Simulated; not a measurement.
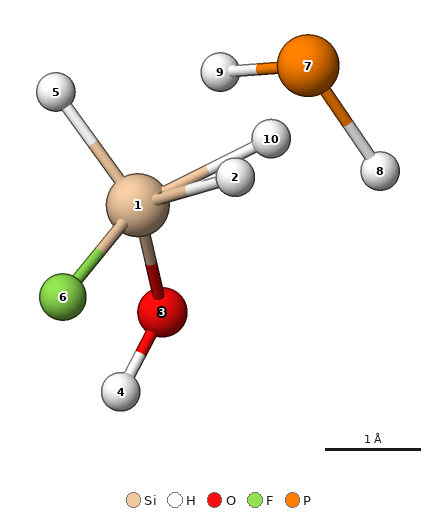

Fig. 1: The starting structure (ball-and-stick view, seen at a tilt; atoms are numbered from 1 in the order of the input). Bond lengths as drawn: F–Si 1.64 Å, H–O 0.97 Å, H–P 1.42 Å, H–Si 1.47 to 1.70 Å and O–Si 1.66 Å.

**Molecular dynamics, with input and output: SiPH₆OF (part 1 of 5)**

- system: SiPH₆OF
- method: RKS r2SCAN-D4/6-31G*

It belongs to a series of runs on one base structure; here: dynamics from the highest image of the converged band. Figures and captions count atoms from 1; the log counts them from 0 in places.

## Log
```
Engine: dft, aarch64-unknown-linux-gnu
Functional definition: r2SCAN
  parameter k0 = 0.174
  parameter k1 = 0.065
  parameter a1 = 4.9479
  exchange = r2scan_x(k0 = k0, k1 = k1, a1 = a1)
  correlation = r2scan_c
955 factors; their error is unknown
mean field evaluation 1: about -22017.4363 eV, gradient 5.6e1 eV
mean field evaluation 2: about -22002.7213 eV, gradient 1.0e2 eV
mean field evaluation 4: about -22022.6528 eV, gradient 6.4e0 eV
mean field evaluation 8: about -22022.6560 eV, gradient 1.3e-1 eV
mean field evaluation 16: about -22022.6560 eV, gradient 3.7e-5 eV
mean field -22022.65604855 eV, -809.3176822918 hartree, gradient 3.7e-5 eV, S^2 0.000000; 0 other end points of the search recorded, 0 dependent functions left out
the calculation of the forces begins
reference -22022.65605851 eV, -809.3176826578 hartree; 26, 26 occupied and 54, 54 virtual orbitals, 955 factors
md step     0: t =     0.00 fs  T =   300.0 K  F+E_penalty+E_count = -22022.70553761 eV  E_kin = 0.310224 eV  conserved = -22022.39531361 eV  (27 SCF iters)
these checks for a lower state are left out or cut short: starts, cluster_reference, orbital_swaps, neighbouring_geometries, increment
955 factors; their error is unknown
mean field -22022.64929183 eV, -809.3174339867 hartree, gradient 8.8e-6 eV, S^2 0.000000; 0 other end points of the search recorded, 0 dependent functions left out
the calculation of the forces begins
reference -22022.64930177 eV, -809.3174343523 hartree; 26, 26 occupied and 54, 54 virtual orbitals, 955 factors
md step     1: t =     0.50 fs  T =   293.6 K  F+E_penalty+E_count = -22022.69883051 eV  E_kin = 0.303574 eV  conserved = -22022.39525651 eV  (30 SCF iters)
[... from here on the SCF iterations and repeated set-up lines of each step are left out, up to the last step ...]
md step     2: t =     1.00 fs  T =   275.5 K  F+E_penalty+E_count = -22022.67988275 eV  E_kin = 0.284851 eV  conserved = -22022.39503158 eV  (31 SCF iters)
md step     3: t =     1.50 fs  T =   249.2 K  F+E_penalty+E_count = -22022.65235357 eV  E_kin = 0.257666 eV  conserved = -22022.39468805 eV  (31 SCF iters)
md step     4: t =     2.00 fs  T =   219.9 K  F+E_penalty+E_count = -22022.62173914 eV  E_kin = 0.227432 eV  conserved = -22022.39430754 eV  (31 SCF iters)
md step     5: t =     2.50 fs  T =   193.5 K  F+E_penalty+E_count = -22022.59406634 eV  E_kin = 0.200078 eV  conserved = -22022.39398878 eV  (31 SCF iters)
md step     6: t =     3.00 fs  T =   174.6 K  F+E_penalty+E_count = -22022.57435521 eV  E_kin = 0.180540 eV  conserved = -22022.39381569 eV  (31 SCF iters)
md step     7: t =     3.50 fs  T =   165.9 K  F+E_penalty+E_count = -22022.56533369 eV  E_kin = 0.171510 eV  conserved = -22022.39382340 eV  (30 SCF iters)
md step     8: t =     4.00 fs  T =   167.2 K  F+E_penalty+E_count = -22022.56691744 eV  E_kin = 0.172938 eV  conserved = -22022.39397910 eV  (31 SCF iters)
md step     9: t =     4.50 fs  T =   176.5 K  F+E_penalty+E_count = -22022.57671357 eV  E_kin = 0.182516 eV  conserved = -22022.39419713 eV  (29 SCF iters)
md step    10: t =     5.00 fs  T =   190.4 K  F+E_penalty+E_count = -22022.59131491 eV  E_kin = 0.196931 eV  conserved = -22022.39438441 eV  (29 SCF iters)
md step    11: t =     5.50 fs  T =   206.2 K  F+E_penalty+E_count = -22022.60772841 eV  E_kin = 0.213243 eV  conserved = -22022.39448528 eV  (30 SCF iters)
md step    12: t =     6.00 fs  T =   222.2 K  F+E_penalty+E_count = -22022.62424218 eV  E_kin = 0.229736 eV  conserved = -22022.39450603 eV  (29 SCF iters)
md step    13: t =     6.50 fs  T =   237.8 K  F+E_penalty+E_count = -22022.64037115 eV  E_kin = 0.245868 eV  conserved = -22022.39450328 eV  (30 SCF iters)
md step    14: t =     7.00 fs  T =   252.9 K  F+E_penalty+E_count = -22022.65604941 eV  E_kin = 0.261493 eV  conserved = -22022.39455632 eV  (28 SCF iters)
md step    15: t =     7.50 fs  T =   266.7 K  F+E_penalty+E_count = -22022.67051119 eV  E_kin = 0.275773 eV  conserved = -22022.39473865 eV  (31 SCF iters)
md step    16: t =     8.00 fs  T =   276.9 K  F+E_penalty+E_count = -22022.68140481 eV  E_kin = 0.286362 eV  conserved = -22022.39504286 eV  (30 SCF iters)
md step    17: t =     8.50 fs  T =   280.1 K  F+E_penalty+E_count = -22022.68503124 eV  E_kin = 0.289675 eV  conserved = -22022.39535630 eV  (29 SCF iters)
md step    18: t =     9.00 fs  T =   273.4 K  F+E_penalty+E_count = -22022.67816645 eV  E_kin = 0.282714 eV  conserved = -22022.39545236 eV  (30 SCF iters)
md step    19: t =     9.50 fs  T =   257.7 K  F+E_penalty+E_count = -22022.66151853 eV  E_kin = 0.266489 eV  conserved = -22022.39502981 eV  (30 SCF iters)
md step    20: t =    10.00 fs  T =   241.5 K  F+E_penalty+E_count = -22022.64378168 eV  E_kin = 0.249776 eV  conserved = -22022.39400565 eV  (30 SCF iters)
md step    21: t =    10.50 fs  T =   240.7 K  F+E_penalty+E_count = -22022.64187489 eV  E_kin = 0.248940 eV  conserved = -22022.39293477 eV  (30 SCF iters)
md step    22: t =    11.00 fs  T =   270.1 K  F+E_penalty+E_count = -22022.67212845 eV  E_kin = 0.279339 eV  conserved = -22022.39278905 eV  (31 SCF iters)
md step    23: t =    11.50 fs  T =   331.4 K  F+E_penalty+E_count = -22022.73651549 eV  E_kin = 0.342652 eV  conserved = -22022.39386307 eV  (30 SCF iters)
md step    24: t =    12.00 fs  T =   409.5 K  F+E_penalty+E_count = -22022.81877980 eV  E_kin = 0.423440 eV  conserved = -22022.39534012 eV  (31 SCF iters)
md step    25: t =    12.50 fs  T =   483.3 K  F+E_penalty+E_count = -22022.89602383 eV  E_kin = 0.499751 eV  conserved = -22022.39627298 eV  (31 SCF iters)
md step    26: t =    13.00 fs  T =   538.0 K  F+E_penalty+E_count = -22022.95275932 eV  E_kin = 0.556357 eV  conserved = -22022.39640212 eV  (32 SCF iters)
md step    27: t =    13.50 fs  T =   570.2 K  F+E_penalty+E_count = -22022.98564705 eV  E_kin = 0.589671 eV  conserved = -22022.39597623 eV  (30 SCF iters)
md step    28: t =    14.00 fs  T =   585.2 K  F+E_penalty+E_count = -22023.00042867 eV  E_kin = 0.605105 eV  conserved = -22022.39532417 eV  (31 SCF iters, 3 dispersion substeps)
md step    29: t =    14.50 fs  T =   592.3 K  F+E_penalty+E_count = -22023.00714349 eV  E_kin = 0.612493 eV  conserved = -22022.39465031 eV  (30 SCF iters, 3 dispersion substeps)
md step    30: t =    15.00 fs  T =   601.8 K  F+E_penalty+E_count = -22023.01635670 eV  E_kin = 0.622283 eV  conserved = -22022.39407376 eV  (30 SCF iters, 3 dispersion substeps)
md step    31: t =    15.50 fs  T =   622.1 K  F+E_penalty+E_count = -22023.03700992 eV  E_kin = 0.643307 eV  conserved = -22022.39370338 eV  (30 SCF iters, 3 dispersion substeps)
md step    32: t =    16.00 fs  T =   658.7 K  F+E_penalty+E_count = -22023.07488235 eV  E_kin = 0.681189 eV  conserved = -22022.39369350 eV  (30 SCF iters, 3 dispersion substeps)
md step    33: t =    16.50 fs  T =   711.9 K  F+E_penalty+E_count = -22023.13034944 eV  E_kin = 0.736139 eV  conserved = -22022.39421074 eV  (30 SCF iters, 3 dispersion substeps)
md step    34: t =    17.00 fs  T =   774.1 K  F+E_penalty+E_count = -22023.19580386 eV  E_kin = 0.800495 eV  conserved = -22022.39530936 eV  (28 SCF iters, 3 dispersion substeps)
md step    35: t =    17.50 fs  T =   830.2 K  F+E_penalty+E_count = -22023.25518865 eV  E_kin = 0.858541 eV  conserved = -22022.39664775 eV  (31 SCF iters, 3 dispersion substeps)
md step    36: t =    18.00 fs  T =   863.6 K  F+E_penalty+E_count = -22023.29030006 eV  E_kin = 0.893015 eV  conserved = -22022.39728460 eV  (29 SCF iters, 3 dispersion substeps)
md step    37: t =    18.50 fs  T =   869.5 K  F+E_penalty+E_count = -22023.29526198 eV  E_kin = 0.899124 eV  conserved = -22022.39613786 eV  (28 SCF iters, 3 dispersion substeps)
md step    38: t =    19.00 fs  T =   867.4 K  F+E_penalty+E_count = -22023.29058952 eV  E_kin = 0.896914 eV  conserved = -22022.39367564 eV  (30 SCF iters, 3 dispersion substeps)
md step    39: t =    19.50 fs  T =   890.4 K  F+E_penalty+E_count = -22023.31336643 eV  E_kin = 0.920710 eV  conserved = -22022.39265609 eV  (28 SCF iters, 3 dispersion substeps)
md step    40: t =    20.00 fs  T =   951.0 K  F+E_penalty+E_count = -22023.37799295 eV  E_kin = 0.983429 eV  conserved = -22022.39456393 eV  (31 SCF iters, 3 dispersion substeps)
md step    41: t =    20.50 fs  T =  1024.4 K  F+E_penalty+E_count = -22023.45639613 eV  E_kin = 1.059281 eV  conserved = -22022.39711533 eV  (30 SCF iters, 3 dispersion substeps)
md step    42: t =    21.00 fs  T =  1074.5 K  F+E_penalty+E_count = -22023.50907277 eV  E_kin = 1.111159 eV  conserved = -22022.39791404 eV  (28 SCF iters, 3 dispersion substeps)
md step    43: t =    21.50 fs  T =  1086.4 K  F+E_penalty+E_count = -22023.52046787 eV  E_kin = 1.123461 eV  conserved = -22022.39700668 eV  (30 SCF iters, 3 dispersion substeps)
md step    44: t =    22.00 fs  T =  1069.5 K  F+E_penalty+E_count = -22023.50144837 eV  E_kin = 1.105942 eV  conserved = -22022.39550591 eV  (30 SCF iters, 3 dispersion substeps)
md step    45: t =    22.50 fs  T =  1044.1 K  F+E_penalty+E_count = -22023.47390228 eV  E_kin = 1.079696 eV  conserved = -22022.39420581 eV  (30 SCF iters, 3 dispersion substeps)
md step    46: t =    23.00 fs  T =  1029.3 K  F+E_penalty+E_count = -22023.45776590 eV  E_kin = 1.064373 eV  conserved = -22022.39339296 eV  (30 SCF iters, 3 dispersion substeps)
md step    47: t =    23.50 fs  T =  1037.1 K  F+E_penalty+E_count = -22023.46558192 eV  E_kin = 1.072468 eV  conserved = -22022.39311373 eV  (30 SCF iters, 3 dispersion substeps)
md step    48: t =    24.00 fs  T =  1071.7 K  F+E_penalty+E_count = -22023.50168824 eV  E_kin = 1.108257 eV  conserved = -22022.39343094 eV  (30 SCF iters, 3 dispersion substeps)
md step    49: t =    24.50 fs  T =  1128.3 K  F+E_penalty+E_count = -22023.56124353 eV  E_kin = 1.166801 eV  conserved = -22022.39444252 eV  (30 SCF iters, 3 dispersion substeps)
md step    50: t =    25.00 fs  T =  1192.0 K  F+E_penalty+E_count = -22023.62868056 eV  E_kin = 1.232655 eV  conserved = -22022.39602549 eV  (30 SCF iters, 3 dispersion substeps)
md step    51: t =    25.50 fs  T =  1240.8 K  F+E_penalty+E_count = -22023.68051144 eV  E_kin = 1.283039 eV  conserved = -22022.39747218 eV  (30 SCF iters, 3 dispersion substeps)
md step    52: t =    26.00 fs  T =  1257.1 K  F+E_penalty+E_count = -22023.69742421 eV  E_kin = 1.299975 eV  conserved = -22022.39744965 eV  (30 SCF iters, 3 dispersion substeps)
md step    53: t =    26.50 fs  T =  1246.2 K  F+E_penalty+E_count = -22023.68388049 eV  E_kin = 1.288713 eV  conserved = -22022.39516786 eV  (30 SCF iters, 3 dispersion substeps)
md step    54: t =    27.00 fs  T =  1241.2 K  F+E_penalty+E_count = -22023.67616726 eV  E_kin = 1.283524 eV  conserved = -22022.39264281 eV  (29 SCF iters, 3 dispersion substeps)
md step    55: t =    27.50 fs  T =  1274.4 K  F+E_penalty+E_count = -22023.71104136 eV  E_kin = 1.317823 eV  conserved = -22022.39321831 eV  (30 SCF iters, 3 dispersion substeps)
md step    56: t =    28.00 fs  T =  1338.4 K  F+E_penalty+E_count = -22023.78025110 eV  E_kin = 1.384026 eV  conserved = -22022.39622499 eV  (29 SCF iters, 3 dispersion substeps)
md step    57: t =    28.50 fs  T =  1393.7 K  F+E_penalty+E_count = -22023.83937421 eV  E_kin = 1.441236 eV  conserved = -22022.39813847 eV  (29 SCF iters, 3 dispersion substeps)
md step    58: t =    29.00 fs  T =  1411.2 K  F+E_penalty+E_count = -22023.85696976 eV  E_kin = 1.459266 eV  conserved = -22022.39770399 eV  (29 SCF iters, 3 dispersion substeps)
md step    59: t =    29.50 fs  T =  1392.5 K  F+E_penalty+E_count = -22023.83598686 eV  E_kin = 1.439977 eV  conserved = -22022.39601000 eV  (30 SCF iters, 3 dispersion substeps)
md step    60: t =    30.00 fs  T =  1359.7 K  F+E_penalty+E_count = -22023.80037282 eV  E_kin = 1.406066 eV  conserved = -22022.39430633 eV  (29 SCF iters, 3 dispersion substeps)
md step    61: t =    30.50 fs  T =  1337.3 K  F+E_penalty+E_count = -22023.77605297 eV  E_kin = 1.382849 eV  conserved = -22022.39320368 eV  (30 SCF iters, 3 dispersion substeps)
md step    62: t =    31.00 fs  T =  1341.7 K  F+E_penalty+E_count = -22023.78022996 eV  E_kin = 1.387381 eV  conserved = -22022.39284927 eV  (30 SCF iters, 3 dispersion substeps)
md step    63: t =    31.50 fs  T =  1378.2 K  F+E_penalty+E_count = -22023.81844769 eV  E_kin = 1.425193 eV  conserved = -22022.39325441 eV  (30 SCF iters, 3 dispersion substeps)
md step    64: t =    32.00 fs  T =  1441.0 K  F+E_penalty+E_count = -22023.88446578 eV  E_kin = 1.490068 eV  conserved = -22022.39439778 eV  (29 SCF iters, 3 dispersion substeps)
md step    65: t =    32.50 fs  T =  1512.9 K  F+E_penalty+E_count = -22023.96052896 eV  E_kin = 1.564421 eV  conserved = -22022.39610793 eV  (29 SCF iters, 3 dispersion substeps)
md step    66: t =    33.00 fs  T =  1569.6 K  F+E_penalty+E_count = -22024.02078485 eV  E_kin = 1.623048 eV  conserved = -22022.39773700 eV  (29 SCF iters, 3 dispersion substeps)
md step    67: t =    33.50 fs  T =  1590.3 K  F+E_penalty+E_count = -22024.04250400 eV  E_kin = 1.644485 eV  conserved = -22022.39801901 eV  (30 SCF iters, 3 dispersion substeps)
md step    68: t =    34.00 fs  T =  1575.7 K  F+E_penalty+E_count = -22024.02530000 eV  E_kin = 1.629388 eV  conserved = -22022.39591171 eV  (29 SCF iters, 3 dispersion substeps)
md step    69: t =    34.50 fs  T =  1557.4 K  F+E_penalty+E_count = -22024.00335974 eV  E_kin = 1.610431 eV  conserved = -22022.39292829 eV  (29 SCF iters, 3 dispersion substeps)
md step    70: t =    35.00 fs  T =  1574.1 K  F+E_penalty+E_count = -22024.02044743 eV  E_kin = 1.627752 eV  conserved = -22022.39269537 eV  (30 SCF iters, 3 dispersion substeps)
md step    71: t =    35.50 fs  T =  1628.8 K  F+E_penalty+E_count = -22024.07977497 eV  E_kin = 1.684279 eV  conserved = -22022.39549618 eV  (30 SCF iters, 3 dispersion substeps)
md step    72: t =    36.00 fs  T =  1685.1 K  F+E_penalty+E_count = -22024.14033076 eV  E_kin = 1.742571 eV  conserved = -22022.39775944 eV  (29 SCF iters, 3 dispersion substeps)
md step    73: t =    36.50 fs  T =  1709.9 K  F+E_penalty+E_count = -22024.16581901 eV  E_kin = 1.768185 eV  conserved = -22022.39763414 eV  (29 SCF iters, 3 dispersion substeps)
md step    74: t =    37.00 fs  T =  1700.1 K  F+E_penalty+E_count = -22024.15411824 eV  E_kin = 1.758077 eV  conserved = -22022.39604173 eV  (29 SCF iters, 3 dispersion substeps)
md step    75: t =    37.50 fs  T =  1675.6 K  F+E_penalty+E_count = -22024.12706212 eV  E_kin = 1.732726 eV  conserved = -22022.39433567 eV  (29 SCF iters, 3 dispersion substeps)
md step    76: t =    38.00 fs  T =  1660.5 K  F+E_penalty+E_count = -22024.11030977 eV  E_kin = 1.717093 eV  conserved = -22022.39321681 eV  (29 SCF iters, 3 dispersion substeps)
md step    77: t =    38.50 fs  T =  1671.5 K  F+E_penalty+E_count = -22024.12130364 eV  E_kin = 1.728449 eV  conserved = -22022.39285513 eV  (31 SCF iters, 3 dispersion substeps)
md step    78: t =    39.00 fs  T =  1714.1 K  F+E_penalty+E_count = -22024.16573273 eV  E_kin = 1.772489 eV  conserved = -22022.39324376 eV  (29 SCF iters, 3 dispersion substeps)
md step    79: t =    39.50 fs  T =  1782.4 K  F+E_penalty+E_count = -22024.23750782 eV  E_kin = 1.843148 eV  conserved = -22022.39435990 eV  (30 SCF iters, 3 dispersion substeps)
md step    80: t =    40.00 fs  T =  1859.7 K  F+E_penalty+E_count = -22024.31917616 eV  E_kin = 1.923113 eV  conserved = -22022.39606266 eV  (29 SCF iters, 3 dispersion substeps)
md step    81: t =    40.50 fs  T =  1921.6 K  F+E_penalty+E_count = -22024.38483643 eV  E_kin = 1.987059 eV  conserved = -22022.39777743 eV  (29 SCF iters, 3 dispersion substeps)
md step    82: t =    41.00 fs  T =  1945.8 K  F+E_penalty+E_count = -22024.41033285 eV  E_kin = 2.012066 eV  conserved = -22022.39826649 eV  (29 SCF iters, 3 dispersion substeps)
md step    83: t =    41.50 fs  T =  1930.1 K  F+E_penalty+E_count = -22024.39224377 eV  E_kin = 1.995895 eV  conserved = -22022.39634835 eV  (29 SCF iters, 3 dispersion substeps)
md step    84: t =    42.00 fs  T =  1904.5 K  F+E_penalty+E_count = -22024.36256265 eV  E_kin = 1.969376 eV  conserved = -22022.39318713 eV  (30 SCF iters, 3 dispersion substeps)
md step    85: t =    42.50 fs  T =  1910.7 K  F+E_penalty+E_count = -22024.36827164 eV  E_kin = 1.975793 eV  conserved = -22022.39247845 eV  (30 SCF iters, 3 dispersion substeps)
md step    86: t =    43.00 fs  T =  1957.9 K  F+E_penalty+E_count = -22024.41978257 eV  E_kin = 2.024671 eV  conserved = -22022.39511151 eV  (29 SCF iters, 3 dispersion substeps)
md step    87: t =    43.50 fs  T =  2012.8 K  F+E_penalty+E_count = -22024.47907807 eV  E_kin = 2.081445 eV  conserved = -22022.39763316 eV  (29 SCF iters, 3 dispersion substeps)
md step    88: t =    44.00 fs  T =  2039.3 K  F+E_penalty+E_count = -22024.50663816 eV  E_kin = 2.108847 eV  conserved = -22022.39779133 eV  (30 SCF iters, 3 dispersion substeps)
md step    89: t =    44.50 fs  T =  2030.6 K  F+E_penalty+E_count = -22024.49614847 eV  E_kin = 2.099843 eV  conserved = -22022.39630520 eV  (30 SCF iters, 3 dispersion substeps)
md step    90: t =    45.00 fs  T =  2004.6 K  F+E_penalty+E_count = -22024.46754782 eV  E_kin = 2.072964 eV  conserved = -22022.39458364 eV  (29 SCF iters, 3 dispersion substeps)
md step    91: t =    45.50 fs  T =  1985.4 K  F+E_penalty+E_count = -22024.44650886 eV  E_kin = 2.053089 eV  conserved = -22022.39342023 eV  (30 SCF iters, 3 dispersion substeps)
md step    92: t =    46.00 fs  T =  1990.3 K  F+E_penalty+E_count = -22024.45113022 eV  E_kin = 2.058097 eV  conserved = -22022.39303368 eV  (30 SCF iters, 3 dispersion substeps)
md step    93: t =    46.50 fs  T =  2025.1 K  F+E_penalty+E_count = -22024.48754185 eV  E_kin = 2.094133 eV  conserved = -22022.39340852 eV  (30 SCF iters, 3 dispersion substeps)
md step    94: t =    47.00 fs  T =  2084.3 K  F+E_penalty+E_count = -22024.54982384 eV  E_kin = 2.155330 eV  conserved = -22022.39449362 eV  (29 SCF iters, 3 dispersion substeps)
md step    95: t =    47.50 fs  T =  2151.4 K  F+E_penalty+E_count = -22024.62085031 eV  E_kin = 2.224702 eV  conserved = -22022.39614808 eV  (29 SCF iters, 3 dispersion substeps)
md step    96: t =    48.00 fs  T =  2202.3 K  F+E_penalty+E_count = -22024.67519358 eV  E_kin = 2.277346 eV  conserved = -22022.39784739 eV  (27 SCF iters, 3 dispersion substeps)
md step    97: t =    48.50 fs  T =  2214.6 K  F+E_penalty+E_count = -22024.68851903 eV  E_kin = 2.290105 eV  conserved = -22022.39841385 eV  (29 SCF iters, 3 dispersion substeps)
md step    98: t =    49.00 fs  T =  2184.9 K  F+E_penalty+E_count = -22024.65589951 eV  E_kin = 2.259312 eV  conserved = -22022.39658796 eV  (29 SCF iters, 3 dispersion substeps)
md step    99: t =    49.50 fs  T =  2141.7 K  F+E_penalty+E_count = -22024.60797167 eV  E_kin = 2.214711 eV  conserved = -22022.39326066 eV  (29 SCF iters, 3 dispersion substeps)
md step   100: t =    50.00 fs  T =  2129.6 K  F+E_penalty+E_count = -22024.59429231 eV  E_kin = 2.202205 eV  conserved = -22022.39208690 eV  (31 SCF iters, 3 dispersion substeps)
md step   101: t =    50.50 fs  T =  2163.8 K  F+E_penalty+E_count = -22024.63192085 eV  E_kin = 2.237506 eV  conserved = -22022.39441519 eV  (29 SCF iters, 3 dispersion substeps)
md step   102: t =    51.00 fs  T =  2214.9 K  F+E_penalty+E_count = -22024.68736480 eV  E_kin = 2.290345 eV  conserved = -22022.39701957 eV  (30 SCF iters, 3 dispersion substeps)
md step   103: t =    51.50 fs  T =  2246.1 K  F+E_penalty+E_count = -22024.72008675 eV  E_kin = 2.322643 eV  conserved = -22022.39744363 eV  (29 SCF iters, 3 dispersion substeps)
md step   104: t =    52.00 fs  T =  2246.9 K  F+E_penalty+E_count = -22024.71969117 eV  E_kin = 2.323458 eV  conserved = -22022.39623365 eV  (29 SCF iters, 3 dispersion substeps)
md step   105: t =    52.50 fs  T =  2230.9 K  F+E_penalty+E_count = -22024.70167474 eV  E_kin = 2.306943 eV  conserved = -22022.39473165 eV  (30 SCF iters, 3 dispersion substeps)
md step   106: t =    53.00 fs  T =  2218.9 K  F+E_penalty+E_count = -22024.68817118 eV  E_kin = 2.294493 eV  conserved = -22022.39367801 eV  (30 SCF iters, 3 dispersion substeps)
md step   107: t =    53.50 fs  T =  2226.4 K  F+E_penalty+E_count = -22024.69553475 eV  E_kin = 2.302272 eV  conserved = -22022.39326258 eV  (30 SCF iters, 3 dispersion substeps)
md step   108: t =    54.00 fs  T =  2259.8 K  F+E_penalty+E_count = -22024.73033392 eV  E_kin = 2.336843 eV  conserved = -22022.39349046 eV  (30 SCF iters, 3 dispersion substeps)
md step   109: t =    54.50 fs  T =  2315.6 K  F+E_penalty+E_count = -22024.78889698 eV  E_kin = 2.394525 eV  conserved = -22022.39437202 eV  (29 SCF iters, 3 dispersion substeps)
md step   110: t =    55.00 fs  T =  2380.3 K  F+E_penalty+E_count = -22024.85727617 eV  E_kin = 2.461430 eV  conserved = -22022.39584592 eV  (30 SCF iters, 3 dispersion substeps)
md step   111: t =    55.50 fs  T =  2432.5 K  F+E_penalty+E_count = -22024.91291484 eV  E_kin = 2.515436 eV  conserved = -22022.39747888 eV  (29 SCF iters, 3 dispersion substeps)
md step   112: t =    56.00 fs  T =  2450.9 K  F+E_penalty+E_count = -22024.93258724 eV  E_kin = 2.534432 eV  conserved = -22022.39815535 eV  (29 SCF iters, 3 dispersion substeps)
```

Run time: the r2SCAN-D4/6-31G* dynamics run behind this (10 atoms in its input) needed 8.3 min (wall time) on 2 threads of Arm Neoverse V2, with a peak memory of 0.15 GiB. Command: `dft run input.yaml --threads 2 --pin off --max-ram 3072MiB --backend cpu --events-out ev --progress --plain --runs-dir out`. The host was shared, and the program was a development build.
